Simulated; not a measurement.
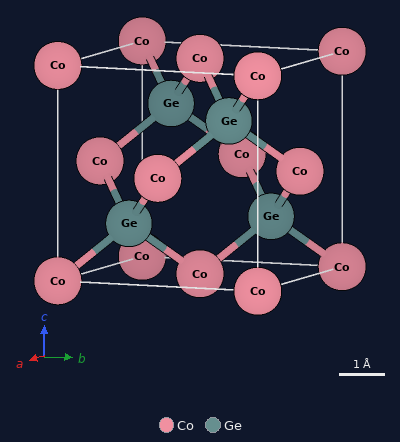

The input geometry (ball-and-stick view of the cell 4 times as large as that of the calculation, set on its symmetry axes, seen slightly off an axis). Near neighbours in the crystal (not all of them lie inside the picture): Co has 4 Ge at 2.11 Å; Ge has 4 Co at 2.11 Å.

# CoGe: single-point calculation

CoGe (F-43m, 2 atoms in the cell), set up with DFT, LDA, all-electron LAPW.

## Input
```yaml
crystal:
  LATTICE:
    - [0.0, 2.4310306153, 2.4310306153]
    - [2.4310306153, 0.0, 2.4310306153]
    - [2.4310306153, 2.4310306153, 0.0]
  atoms:
    - { symbol: Co, position: [0.0, 0.0, 0.0], spin: 1.7 }
    - { symbol: Ge, position: [0.25, 0.25, 0.25] }
magnetization:
  spin_polarized: true
kpoints:
  mp_grid: { grid: [13, 13, 13] }
scf:
  occupations: { method: fermi_dirac, width: 0.05 }
  max_iter: 75
hamiltonian:
  xc: lda
  pseudopotentials: { kind: all_electron, lapw: { basis_error: 0.001 } }
output:
  forces: true
  stress: true
  eigenvalues: true
  populations: true
```

Launched with:
```bash
dft run input.yaml --threads 1 --pin off --max-ram 3072MiB --backend cpu --events-out ev --progress --plain --runs-dir out
```

## The program's output
```
Error: YAML parse error: error: line 2 column 3: unknown field `LATTICE`, expected one of checkpoint, saddle_side, structure_sha256, lattice, periodic, space_group, setting, atoms, reduce_to_primitive, conventional_axes, supercell, defects, symmetry, host
 --> <input>:2:3
  |
1 | crystal:
2 |   LATTICE:
  |   ^ unknown field `LATTICE`, expected one of checkpoint, saddle_side, structure_sha256, lattice, periodic, space_group, setting, atoms, reduce_to_primitive, conventional_axes, supercell, defects, symmetry, host
3 |     - [0.0, 2.4310306153, 2.4310306153]
4 |     - [2.4310306153, 0.0, 2.4310306153]
  |
```

## Outcome

```tsv
quantity	value
outcome	refused by the program
space group (tolerance 0.01 Å)	F-43m (216)
hardware	1 thread of AMD EPYC (Zen 5), 16 GiB of memory available, shared host
```

The input was spoiled on purpose: a misspelt key (`crystal.lattice`). The program refused the input: “YAML parse error: error: line 2 column 3: unknown field `LATTICE`, expected one of checkpoint, saddle_side, structure_sha256, lattice, periodic, space_group, setting, atoms, reduce_to_primitive, conventional_axes, supercell, defects, symmetry, host --> <input>:2:3 | 1 | crystal: 2 | LATTICE: | ^ unknown field …”

Cost: the run behind this (2 atoms in its input) lasted 0.01 s of wall time on one thread of AMD EPYC 9R45 (Zen 5). The machine was shared, and the program was a development build.
